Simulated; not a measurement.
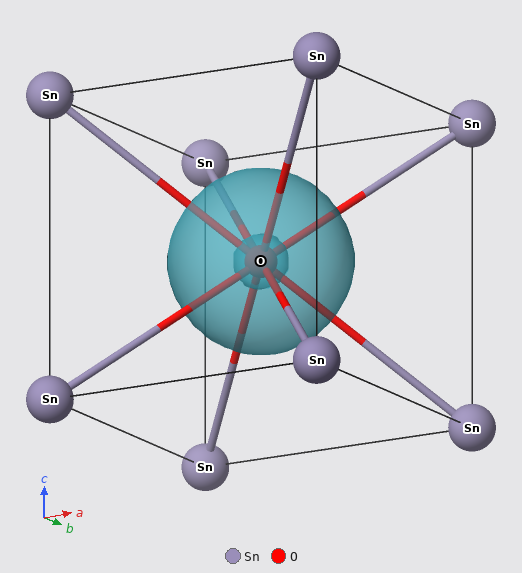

The picture shows: SnO. Isosurface of the ELF at 0.6 (cyan), seen at an oblique angle. Only the valence region is drawn (cores and ρ < 0.01 e/Å³ removed). Sticks mark near contacts.

Space group P4/mmm; started from the CsCl prototype, which need not be the ambient phase; changed on purpose from its base cell (epitaxial xy strain -1.0%).

The calculation used DFT, HSE06, plane waves, PAW.

In a PAW calculation such maps are meaningful between the atoms, not at the nuclei.

**Describe the localisation domains.**

At this value the surface marks out one region wrapped around O (its valence shell), counted in one cell of 2 atoms. Any copies at cell faces, edges or corners count once.

Values along the shortest contacts:
Sn–O (2.68 Å): the ELF is about 0.15 at the midpoint; no localised pair shows between them.

Time and hardware: the HSE06 single point behind this (2 atoms in its input) took 78 s of wall time on 4 threads (processor not recorded). The program was a development build.
